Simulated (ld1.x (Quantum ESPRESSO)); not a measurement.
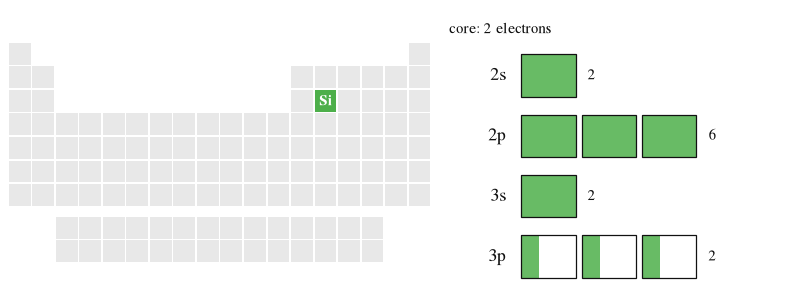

Left, the place of silicon in the periodic table; right, the valence shells of the reference configuration: a box for each of the 2l + 1 orbitals, shaded by the share of the shell that is filled, with the electron count at the right.

Pseudopotential generation for Si (part 1 of 2)

- system: silicon (Si, Z = 14), core [He], reference valence 2s2 2p6 3s2 3p2, valence charge 12.
- method: TM potential, LDA (PZ), fully relativistic, made with ld1.x (Quantum ESPRESSO) 7.5

Results in brief:

- outcome: generated; 2s isn't converged at 400 Ry in the Bessel test
- largest excitation error: +575 meV (all-electron minus pseudo) for 2s2 2p6 3s1 3p0, out of 7 test configurations
- range over which the phases arctan(r u′/u) at the test radius agree within 0.05 rad (a looser test near the poles than one of phase shifts): s: over the whole range computed; p1/2: up to about 2.9 Ry; p3/2: up to about 3.0 Ry; d3/2: over the whole range computed; d5/2: over the whole range computed
- hardware: 1 CPU thread, shared host
- wall time: 2 s

Remarks:

An excitation error of 575 meV in its own tests makes this a poorly transferable potential. In the spherical-Bessel test 2s stands at −9.674 Ry at the top cutoff of 400 Ry, still falling, against −10.196 Ry all-electron; 3s stands at −0.752 Ry at the top cutoff of 400 Ry, still falling, against −0.800 Ry all-electron. So the potential is too hard for plane waves up to 400 Ry. No cutoff can be given, and the search for ghost states has no verdict.

The input:
```
 &input
   title='Si', zed=14., rel=2, dft='PZ', iswitch=3,
   config='[Ne] 3s2 3p2 3d-2', rel_dist='average',
   nld=5, rlderiv=1.05, eminld=-12.0, emaxld=5.0, deld=0.04
 /
 &inputp
   pseudotype=2, tm=.true., lloc=-1, rcloc=0.40,
   nlcc=.false.,
   file_pseudopw='Si.UPF', file_wfcaegen='ae.wfc', file_wfcncgen='nc.wfc', file_beta='beta', file_chi='chi'
 /
3
2S  1  0   2.00   0.00  0.30  0.30  0.0
2P  2  1   6.00   0.00  0.95  0.95  0.0
3D  3  2  -2.00  -0.15  0.90  0.90  0.0
 &test
   configts(1)='2s2 2p6 3s2 3p2'
 /
```

Input of the test run:
```
 &input
   title='Si', zed=14., rel=2, dft='PZ', iswitch=2,
   config='[Ne] 3s2 3p2 3d-2', rel_dist='average'
 /
 &test
   file_pseudo='Si.UPF', nconf=8,
   configts(1)='2s2 2p6 3s2 3p2',
   configts(2)='2s2 2p6 3s2 3p1',
   configts(3)='2s2 2p6 3s2 3p0',
   configts(4)='2s2 2p6 3s1 3p0',
   configts(5)='2s2 2p6 3s1 3p2',
   configts(6)='2s2 2p6 3s2 3p2.3',
   configts(7)='2s2 2p6 3s2 3p1.5',
   configts(8)='2s2 2p5 3s2 3p2'
 /
```

Run as:
```bash
ld1.x < Si.in > Si.out
```

Output:
```
     Program LD1 v.7.5
     --------------------------- All-electron run ----------------------------

     Si
     dirac relativistic calculation

     atomic number is 14.00
     dft =PZ   lsd =0 sic =0 latt =0  beta=0.20 tr2=1.0E-14
     Exchange-correlation= PZ
                           (   1   1   0   0   0   0   0)
     mesh =1141 r(mesh) = 100.57892 a.u. xmin = -7.00 dx = 0.01250
     1 Ry =  13.60569312 eV, c = 137.03599908

     n l j   nl                  e(Ry)          e(Ha)          e(eV)
     Spin orbit split results
     1 0 0.5 1S 1( 2.00)      -130.7053       -65.3526     -1778.3359
     2 0 0.5 2S 1( 2.00)       -10.1959        -5.0979      -138.7219
     2 1 0.5 2P 1( 2.00)        -7.0572        -3.5286       -96.0185
     2 1 1.5 2P 1( 4.00)        -7.0097        -3.5049       -95.3719
     3 0 0.5 3S 1( 2.00)        -0.8000        -0.4000       -10.8840
     3 1 0.5 3P 1( 0.67)        -0.3080        -0.1540        -4.1903
     3 1 1.5 3P 1( 1.33)        -0.3056        -0.1528        -4.1576
     Averaged results
     1 0     1S 1( 2.00)      -130.7053       -65.3526     -1778.3359
     2 0     2S 1( 2.00)       -10.1959        -5.0979      -138.7219
     2 1     2P 1( 6.00)        -7.0255        -3.5128       -95.5874
     3 0     3S 1( 2.00)        -0.8000        -0.4000       -10.8840
     3 1     3P 1( 2.00)        -0.3064        -0.1532        -4.1685

     final scf error:  7.3E-15 reached in  24 iterations

     Etot =    -577.640412 Ry,    -288.820206 Ha,   -7859.198186 eV

     Ekin =     578.757761 Ry,     289.378880 Ha,    7874.400488 eV
     Encl =   -1381.270951 Ry,    -690.635476 Ha,  -18793.148685 eV
     Eh   =     264.067704 Ry,     132.033852 Ha,    3592.824143 eV
     Exc  =     -39.194926 Ry,     -19.597463 Ha,    -533.274132 eV

     normalization and overlap integrals

     s(1S/1S) =  1.000000  <r> =   0.1116  <r2> =    0.0168  r(max) =   0.0732
     s(2S/2S) =  1.000000  <r> =   0.5705  <r2> =    0.3895  r(max) =   0.4543
     s(2P/2P) =  1.000000  <r> =   0.5372  <r2> =    0.3648  r(max) =   0.3861
     s(2P/2P) =  1.000000  <r> =   0.5395  <r2> =    0.3678  r(max) =   0.3861
     s(3S/3S) =  1.000000  <r> =   2.1580  <r2> =    5.4404  r(max) =   1.7744
     s(3P/3P) =  1.000000  <r> =   2.7869  <r2> =    9.3635  r(max) =   2.1403
     s(3P/3P) =  1.000000  <r> =   2.7967  <r2> =    9.4295  r(max) =   2.1403

     ------------------------ End of All-electron run ------------------------

     --------------------- Generating NC pseudopotential ---------------------

      Generating local potential from pseudized AE potential:
      Matching radius rcloc =   0.4000

      Local pseudo, rcloc= 0.401 Estimated cut-off energy=   146.48 Ry

     Fully relativistic calculation: |psi|^2

     Wfc 2S LC norm =  0.99965370 SC norm =  0.00034305 missing  0.00000325

     Wfc 2P LC norm =  0.99967345 SC norm =  0.00032564 missing  0.00000090

     Wfc 2P LC norm =  0.99967525 SC norm =  0.00031977 missing  0.00000498

      Wfc   2S  rcut= 0.297  Using Troullier-Martins method

      Wfc   2P  rcut= 0.962  Using Troullier-Martins method

      Wfc   2P  rcut= 0.962  Using Troullier-Martins method

      Wfc   3D  rcut= 0.892  Using Troullier-Martins method

      Wfc   3D  rcut= 0.892  Using Troullier-Martins method

     ------------------- End of pseudopotential generation -------------------

     --------------------------- All-electron run ----------------------------

     Si
     dirac relativistic calculation

     atomic number is 14.00
     dft =PZ   lsd =0 sic =0 latt =0  beta=0.20 tr2=1.0E-14
     Exchange-correlation= PZ
                           (   1   1   0   0   0   0   0)
     mesh =1141 r(mesh) = 100.57892 a.u. xmin = -7.00 dx = 0.01250
     1 Ry =  13.60569312 eV, c = 137.03599908

     n l j   nl                  e(Ry)          e(Ha)          e(eV)
     Spin orbit split results
     1 0 0.5 1S 1( 2.00)      -130.7053       -65.3526     -1778.3359
     2 0 0.5 2S 1( 2.00)       -10.1959        -5.0979      -138.7219
     2 1 0.5 2P 1( 2.00)        -7.0572        -3.5286       -96.0185
     2 1 1.5 2P 1( 4.00)        -7.0097        -3.5049       -95.3719
     3 0 0.5 3S 1( 2.00)        -0.8000        -0.4000       -10.8840
     3 1 0.5 3P 1( 0.67)        -0.3080        -0.1540        -4.1903
     3 1 1.5 3P 1( 1.33)        -0.3056        -0.1528        -4.1576
     Averaged results
     1 0     1S 1( 2.00)      -130.7053       -65.3526     -1778.3359
     2 0     2S 1( 2.00)       -10.1959        -5.0979      -138.7219
     2 1     2P 1( 6.00)        -7.0255        -3.5128       -95.5874
     3 0     3S 1( 2.00)        -0.8000        -0.4000       -10.8840
     3 1     3P 1( 2.00)        -0.3064        -0.1532        -4.1685

     final scf error:  7.3E-15 reached in  24 iterations

     Etot =    -577.640412 Ry,    -288.820206 Ha,   -7859.198186 eV

     Ekin =     578.757761 Ry,     289.378880 Ha,    7874.400488 eV
     Encl =   -1381.270951 Ry,    -690.635476 Ha,  -18793.148685 eV
     Eh   =     264.067704 Ry,     132.033852 Ha,    3592.824143 eV
     Exc  =     -39.194926 Ry,     -19.597463 Ha,    -533.274132 eV

     normalization and overlap integrals

     s(1S/1S) =  1.000000  <r> =   0.1116  <r2> =    0.0168  r(max) =   0.0732
     s(2S/2S) =  1.000000  <r> =   0.5705  <r2> =    0.3895  r(max) =   0.4543
     s(2P/2P) =  1.000000  <r> =   0.5372  <r2> =    0.3648  r(max) =   0.3861
     s(2P/2P) =  1.000000  <r> =   0.5395  <r2> =    0.3678  r(max) =   0.3861
     s(3S/3S) =  1.000000  <r> =   2.1580  <r2> =    5.4404  r(max) =   1.7744
     s(3P/3P) =  1.000000  <r> =   2.7869  <r2> =    9.3635  r(max) =   2.1403
     s(3P/3P) =  1.000000  <r> =   2.7967  <r2> =    9.4295  r(max) =   2.1403

     ------------------------ End of All-electron run ------------------------

     Computing logarithmic derivative in   1.05624
     Computing logarithmic derivative in   1.05624
     Computing the partial wave expansion
     R is outside the sphere for l=    0 j= 0.50
     R is outside the sphere for l=    1 j= 0.50
     R is outside the sphere for l=    1 j= 1.50
     R is outside the sphere for l=    2 j= 1.50
     R is outside the sphere for l=    2 j= 2.50

     ---------------------- Testing the pseudopotential ----------------------

     Si
     dirac relativistic calculation

     atomic number is 14.00   valence charge is 12.00
     dft =PZ   lsd =0 sic =0 latt =0  beta=0.20 tr2=1.0E-14
     mesh =1141 r(mesh) = 100.57892 xmin = -7.00 dx = 0.01250

     n l  j  nl             e AE (Ry)       e PS (Ry)    De AE-PS (Ry)
     1 0 0.5 2S   1( 2.00)      -10.19587      -10.19510       -0.00077
     2 1 0.5 2P   1( 2.00)       -7.05723       -7.05723        0.00000
     2 1 1.5 2P   1( 4.00)       -7.00970       -7.00973        0.00002
     2 0 0.5 3S   1( 2.00)       -0.79996       -0.80319        0.00323
     3 1 0.5 3P   1( 0.67)       -0.30798       -0.29893       -0.00906  !
     3 1 1.5 3P   1( 1.33)       -0.30558       -0.29680       -0.00878  !

     eps = 9.4E-15  iter = 17

     Etot =    -577.640412 Ry,    -288.820206 Ha,   -7859.198186 eV
     Etotps =  -199.208590 Ry,     -99.604295 Ha,   -2710.370945 eV

     Ekin =     137.267908 Ry,      68.633954 Ha,    1867.625025 eV
     Encl =    -451.915290 Ry,    -225.957645 Ha,   -6148.620757 eV
     Ehrt =     141.256101 Ry,      70.628050 Ha,    1921.887156 eV
     Ecxc =     -21.424660 Ry,     -10.712330 Ha,    -291.497348 eV
     Epseu=      -4.392648 Ry,      -2.196324 Ha,     -59.765021 eV

     ---------------------- End of pseudopotential test ----------------------
```

Output of the test run (extracts):
```
     ---------------------- Testing the pseudopotential ----------------------

     Si
     dirac relativistic calculation

     atomic number is 14.00   valence charge is 12.00
     dft =PZ   lsd =0 sic =0 latt =0  beta=0.20 tr2=1.0E-14
     mesh =1141 r(mesh) = 100.57892 xmin = -7.00 dx = 0.01250

     n l  j  nl             e AE (Ry)       e PS (Ry)    De AE-PS (Ry)
     1 0 0.5 2S   1( 2.00)      -10.19587      -10.19510       -0.00077
     2 1 0.5 2P   1( 2.00)       -7.05723       -7.05723        0.00000
     2 1 1.5 2P   1( 4.00)       -7.00970       -7.00973        0.00002
     2 0 0.5 3S   1( 2.00)       -0.79996       -0.80319        0.00323
     3 1 0.5 3P   1( 0.67)       -0.30798       -0.29893       -0.00906  !
     3 1 1.5 3P   1( 1.33)       -0.30558       -0.29680       -0.00878  !

     eps = 9.5E-15  iter = 17

     Etot =    -577.640412 Ry,    -288.820206 Ha,   -7859.198186 eV
     Etotps =  -199.208590 Ry,     -99.604295 Ha,   -2710.370945 eV

     Ekin =     137.267908 Ry,      68.633954 Ha,    1867.625025 eV
     Encl =    -451.915290 Ry,    -225.957645 Ha,   -6148.620757 eV
     Ehrt =     141.256101 Ry,      70.628050 Ha,    1921.887156 eV
     Ecxc =     -21.424660 Ry,     -10.712330 Ha,    -291.497348 eV
     Epseu=      -4.392648 Ry,      -2.196324 Ha,     -59.765021 eV

     ---------------------- End of pseudopotential test ----------------------

     ---------------------- Testing the pseudopotential ----------------------

     Si
     dirac relativistic calculation

     atomic number is 14.00   valence charge is 12.00
     dft =PZ   lsd =0 sic =0 latt =0  beta=0.20 tr2=1.0E-14
     mesh =1141 r(mesh) = 100.57892 xmin = -7.00 dx = 0.01250

     n l  j  nl             e AE (Ry)       e PS (Ry)    De AE-PS (Ry)
     1 0 0.5 2S   1( 2.00)      -10.89450      -10.88179       -0.01270  !
     2 1 0.5 2P   1( 2.00)       -7.75712       -7.74400       -0.01312  !
     2 1 1.5 2P   1( 4.00)       -7.70952       -7.69646       -0.01306  !
     2 0 0.5 3S   1( 2.00)       -1.40441       -1.40230       -0.00210
     3 1 0.5 3P   1( 0.33)       -0.86590       -0.84884       -0.01706  !
     3 1 1.5 3P   1( 0.67)       -0.86276       -0.84607       -0.01670  !

     eps = 1.5E-15  iter = 19

     Etot =    -577.064984 Ry,    -288.532492 Ha,   -7851.369086 eV
     Etotps =  -198.645887 Ry,     -99.322944 Ha,   -2702.714983 eV
     dEtot_ae =       0.575428 Ry
     dEtot_ps =       0.562703 Ry,   Delta E=       0.012725 Ry

     Ekin =     136.513020 Ry,      68.256510 Ha,    1857.354260 eV
     Encl =    -443.606462 Ry,    -221.803231 Ha,   -6035.573386 eV
     Ehrt =     133.609751 Ry,      66.804876 Ha,    1817.853275 eV
     Ecxc =     -20.964675 Ry,     -10.482338 Ha,    -285.238939 eV
     Epseu=      -4.197522 Ry,      -2.098761 Ha,     -57.110192 eV

     ---------------------- End of pseudopotential test ----------------------

     ---------------------- Testing the pseudopotential ----------------------

     Si
     dirac relativistic calculation

     atomic number is 14.00   valence charge is 12.00
     dft =PZ   lsd =0 sic =0 latt =0  beta=0.20 tr2=1.0E-14
     mesh =1141 r(mesh) = 100.57892 xmin = -7.00 dx = 0.01250

     n l  j  nl             e AE (Ry)       e PS (Ry)    De AE-PS (Ry)
     1 0 0.5 2S   1( 2.00)      -11.76372      -11.73490       -0.02881  !
     2 1 0.5 2P   1( 2.00)       -8.62892       -8.59734       -0.03158  !
     2 1 1.5 2P   1( 4.00)       -8.58117       -8.54970       -0.03147  !
     2 0 0.5 3S   1( 2.00)       -2.10676       -2.09872       -0.00804  !
     3 1 0.5 3P   1( 0.00)       -1.52097       -1.49365       -0.02732  !
     3 1 1.5 3P   1( 0.00)       -1.51701       -1.49016       -0.02686  !

     eps = 2.8E-15  iter = 12

     Etot =    -575.880608 Ry,    -287.940304 Ha,   -7835.254828 eV
     Etotps =  -197.483160 Ry,     -98.741580 Ha,   -2686.895273 eV
     dEtot_ae =       1.759804 Ry
     dEtot_ps =       1.725430 Ry,   Delta E=       0.034374 Ry

     Ekin =     135.095622 Ry,      67.547811 Ha,    1838.069581 eV
     Encl =    -433.179575 Ry,    -216.589788 Ha,   -5893.708369 eV
     Ehrt =     124.908242 Ry,      62.454121 Ha,    1699.463206 eV
     Ecxc =     -20.416568 Ry,     -10.208284 Ha,    -277.781556 eV
     Epseu=      -3.890881 Ry,      -1.945441 Ha,     -52.938136 eV

     ---------------------- End of pseudopotential test ----------------------

     ---------------------- Testing the pseudopotential ----------------------

     Si
     dirac relativistic calculation

     atomic number is 14.00   valence charge is 12.00
     dft =PZ   lsd =0 sic =0 latt =0  beta=0.20 tr2=1.0E-14
     mesh =1141 r(mesh) = 100.57892 xmin = -7.00 dx = 0.01250

     n l  j  nl             e AE (Ry)       e PS (Ry)    De AE-PS (Ry)
     1 0 0.5 2S   1( 2.00)      -12.87170      -12.84523       -0.02647  !
     2 1 0.5 2P   1( 2.00)       -9.73899       -9.70851       -0.03047  !
     2 1 1.5 2P   1( 4.00)       -9.69095       -9.66062       -0.03034  !
     2 0 0.5 3S   1( 1.00)       -2.91748       -2.90995       -0.00753  !
     3 1 0.5 3P   1( 0.00)       -2.28420       -2.24974       -0.03446  !
     3 1 1.5 3P   1( 0.00)       -2.27927       -2.24540       -0.03387  !

     eps = 1.7E-15  iter =  8

     Etot =    -573.371018 Ry,    -286.685509 Ha,   -7801.110120 eV
     Etotps =  -194.981429 Ry,     -97.490714 Ha,   -2652.857485 eV
     dEtot_ae =       4.269394 Ry
     dEtot_ps =       4.227161 Ry,   Delta E=       0.042233 Ry

     Ekin =     133.925677 Ry,      66.962838 Ha,    1822.151659 eV
     Encl =    -419.284856 Ry,    -209.642428 Ha,   -5704.661083 eV
     Ehrt =     114.599182 Ry,      57.299591 Ha,    1559.201298 eV
     Ecxc =     -19.737865 Ry,      -9.868932 Ha,    -268.547332 eV
     Epseu=      -4.483566 Ry,      -2.241783 Ha,     -61.002027 eV
```

(Continued in part 2.)
